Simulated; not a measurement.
CH7BGaN

```json
{"atom": "B", "x (Å)": "-0.6527", "y (Å)": "1.8280", "z (Å)": "0.6179"}
{"atom": "N", "x (Å)": "0.2767", "y (Å)": "0.8033", "z (Å)": "0.4210"}
{"atom": "C", "x (Å)": "0.0484", "y (Å)": "-0.6349", "z (Å)": "0.4571"}
{"atom": "Ga", "x (Å)": "0.4067", "y (Å)": "-1.6189", "z (Å)": "-1.2527"}
{"atom": "H", "x (Å)": "-0.2769", "y (Å)": "2.9817", "z (Å)": "0.5222"}
{"atom": "H", "x (Å)": "-1.8075", "y (Å)": "1.5349", "z (Å)": "0.8770"}
{"atom": "H", "x (Å)": "1.2406", "y (Å)": "1.0595", "z (Å)": "0.1895"}
{"atom": "H", "x (Å)": "0.6548", "y (Å)": "-1.1240", "z (Å)": "1.2575"}
{"atom": "H", "x (Å)": "-1.0096", "y (Å)": "-0.8206", "z (Å)": "0.7397"}
{"atom": "H", "x (Å)": "1.1696", "y (Å)": "-0.8792", "z (Å)": "-2.4299"}
{"atom": "H", "x (Å)": "-0.0500", "y (Å)": "-3.1298", "z (Å)": "-1.3992"}
```

These are results of RKS PBE/def2-SVP, not measurements.

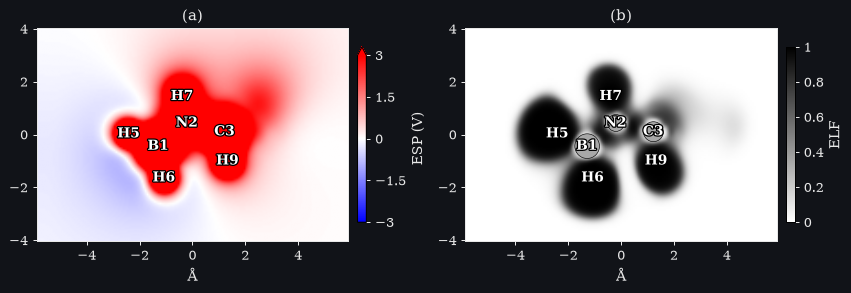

Figure 1. (a) electrostatic potential; (b) electron localisation function on the plane of atoms N2, C3 and H9. Grey discs cover the atomic cores in the ELF map.

Interpret the plot.

Answer.
- Atoms in the plane: B, N, C and H.
- B–N (1.40 Å): the ELF peaks at about 0.90 between the atoms (a polar covalent bond).
- C–N (1.46 Å): the ELF peaks at about 0.95 between the atoms; localised, covalent bonding.
- N–H (1.02 Å): the ELF climbs to about 1 towards the hydrogen, as it does in any bond to H (an ordinary covalent bond to hydrogen).
- C–H (1.11 Å): the ELF climbs to about 1 towards the hydrogen; an ordinary covalent bond to hydrogen.
- B–H (1.22 Å): the ELF climbs to about 1 towards the hydrogen: an ordinary covalent bond to hydrogen.
- In this plane, outside the dense part of the molecule, the potential is most negative (−0.9 V) near H6.

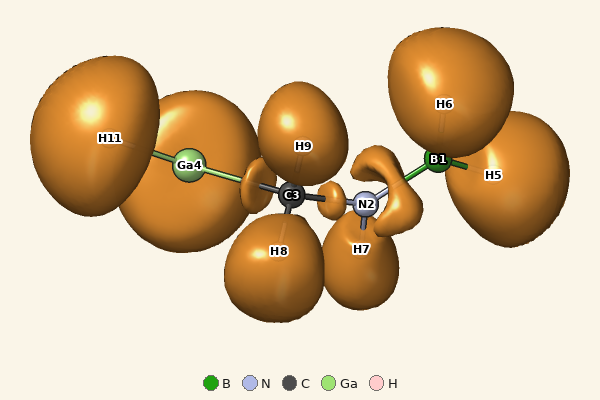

Figure 2. Isosurface of the electron localisation function at 0.85 (orange), seen from one side. Core shells and regions of very low density are left out.

What do the ELF domains correspond to?

Answer. At this value the surface marks out one region between bonded B–N atoms (shared pairs), one region between bonded C–N atoms (shared pairs), seven regions around hydrogen nuclei and one lobe of the valence shell of C pointing towards Ga (polar bonds).

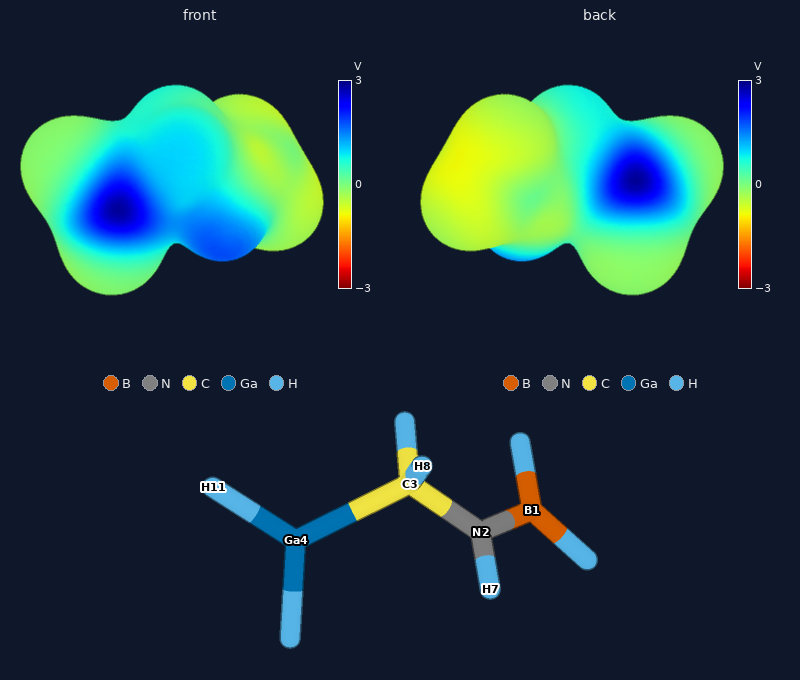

Figure 3. The molecular electrostatic potential painted on the density surface at 0.002 e/bohr³, seen from the front and from behind; red is negative and blue positive. The bare structure is drawn below in the same view.

Where is the surface potential most negative and most positive?

Answer. The most negative region (about −0.8 V, or −18 kcal/mol for a unit charge) lies over H5, the most positive (about +2.8 V, or +65 kcal/mol for a unit charge) over Ga4.

Run time: the PBE/def2-SVP relaxation behind this (11 atoms in its input) took 18 s on 2 threads of Arm Neoverse V2, with a peak memory of 0.15 GiB. The command was `dft run input.yaml --threads 2 --pin off --max-ram 3072MiB --backend cpu --events-out ev --progress --plain --runs-dir out`. The host was shared, so the time is rough. The program was a development build.
